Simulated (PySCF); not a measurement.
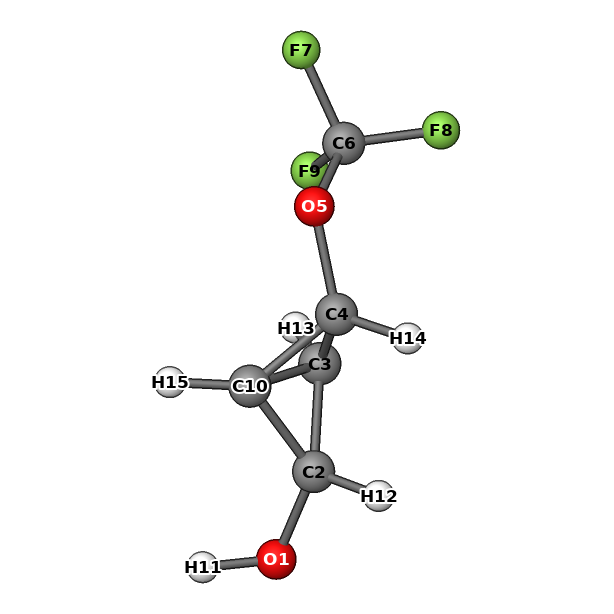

The questions are on isotropic NMR shieldings of the C atoms. Geometry: a frame of a GFN2-xTB molecular-dynamics simulation, not a minimum. Properties computed with GIAO PBE0/pcSseg-1 NMR shielding, non-relativistic, gas phase (PySCF 2.14.0).

List the isotropic NMR shieldings of the C atoms.

```
atom  σ (ppm)
  C2    124.8
  C3    189.0
  C4    120.8
  C6     56.9
 C10    183.2
```

Cost: the PBE0/pcSseg-1 NMR shielding run behind this (15 atoms in its input) needed 77 s of wall time on one thread (processor not recorded).
